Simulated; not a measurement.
**Tm3Ru: what a guessed cell relaxes into**

The task: take a trial cell of Tm3Ru to zero force and stress.

Computed with an electronic-structure code (DFT PBE, scalar-relativistic, plane waves, PAW; 4f electrons in the core of a trivalent norm-conserving potential, unless a step's input says otherwise).

### 1 The system as given

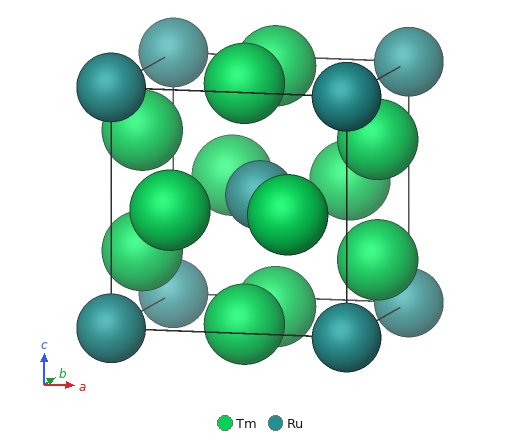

The starting structure, seen slightly off an axis (thulium green, ruthenium teal). Atoms on the faces are drawn again on the opposite ones.

Structure file:

```
CELL_PARAMETERS angstrom
5.50720 0.00000 0.00000
0.00000 5.50720 0.00000
0.00000 0.00000 5.50720
ATOMIC_POSITIONS crystal
Tm 0.25000 0.00000 0.50000
Tm 0.50000 0.75000 0.00000
Tm 0.75000 0.00000 0.50000
Tm 0.50000 0.25000 0.00000
Tm 0.00000 0.50000 0.75000
Tm 0.00000 0.50000 0.25000
Ru 0.00000 0.00000 0.00000
Ru 0.50000 0.50000 0.50000
```

A structure generator made this guess: species swapped into a database cell of V3Ir (Pm-3n, No. 223), with Tm on the V sites and Ru on the Ir sites. The dimensions are guesses.

### 2 Probe: one point on a coarse mesh

Input file input.yaml:

```yaml
crystal:
  lattice:
    - [5.50720046, 0.0, 0.0]
    - [0.0, 5.50720046, 0.0]
    - [0.0, 0.0, 5.50720046]
  atoms:
    - { symbol: Tm, position: [0.25, 0.0, 0.5] }
    - { symbol: Tm, position: [0.5, 0.75, 0.0] }
    - { symbol: Tm, position: [0.75, 0.0, 0.5] }
    - { symbol: Tm, position: [0.5, 0.25, 0.0] }
    - { symbol: Tm, position: [0.0, 0.5, 0.75] }
    - { symbol: Tm, position: [0.0, 0.5, 0.25] }
    - { symbol: Ru, position: [0.0, 0.0, 0.0] }
    - { symbol: Ru, position: [0.5, 0.5, 0.5] }
basis:
  ecutwfc: 690
kpoints:
  mp_grid: { grid: [4, 4, 4] }
hamiltonian:
  xc: pbe
  pseudopotentials:
    kind: paw
    paw: { Tm: "pseudopotentials/pbe/nc/lanthanide_3plus/Tm.nc.paw" }
scf:
  occupations: { method: gaussian, width: 0.1 }
  lower_state_search: "off"
output:
  forces: true
  stress: true
  eigenvalues: true
```

Run with:

```bash
dft run input.yaml --threads 1 --pin off --max-ram 2560MiB --backend cpu --events-out ev --progress --plain --runs-dir out
```

Standard output (excerpt; [...] marks lines left out):

```text
Warning: RAYON_NUM_THREADS=1 ignored (pool sized by the plan → 1); use --threads N
Tm: read from a norm-conserving record beside PAW files; such a site has no one-centre terms, and under a hybrid no exact exchange with its core (scaled_semilocal), whatever hamiltonian.pseudopotentials.frozen_core_exchange says
[...]
Pseudopotentials: kind: paw
Pseudopotential: Tm, nc, valence charge 11, recommended cutoff 680.284656 eV (normal), <dir>
Pseudopotential: Ru, paw, valence charge 16, recommended cutoff 420 eV (normal), Ru.paw
Functional definition: PBE
[...]
Crystal: 8 atoms, lattice volume = 167.029 Å³
Basis set: ecut = 690 eV, 6931 PW (Γ), exchange–correlation on 96×96×96 points (8 copies of the dense FFT grid, shifted against one another)
[...]
Entropy (-TS):   -0.066689 eV (-8.336 meV/atom)
Fermi energy:    15.008828 eV
[...]
--- Forces (eV/Å), atoms counted from 1 ---
  atom   1  Tm     0.00000000    -0.00000000     0.00000000
  atom   2  Tm     0.00000000    -0.00000000     0.00000000
  atom   3  Tm     0.00000000     0.00000000     0.00000000
  atom   4  Tm    -0.00000000     0.00000000     0.00000000
  atom   5  Tm     0.00000000     0.00000000     0.00000000
  atom   6  Tm     0.00000000     0.00000000    -0.00000000
  atom   7  Ru    -0.00000000    -0.00000000     0.00000000
  atom   8  Ru     0.00000000    -0.00000000     0.00000000
[...]
--- Stress (GPa, compression-positive) ---
        9.064129      -0.000000      -0.000000
        0.000000       9.064129       0.000000
       -0.000000       0.000000       9.064129
  P = ⅓ Tr σ = 9.0641 GPa (90.641 kbar)
--- Band table (eV; the first three rows and the last of 10) ---
[...]
```

Wall time 15 s (1 thread of Arm Neoverse V1, shared host); peak memory 0.52 GiB.

From the probe: pressure 9.1 GPa, largest force 0.00 eV/Å, gap on this mesh none (metal). A cheap, loose relaxation comes first.

(Continued in part 2 of 4.)
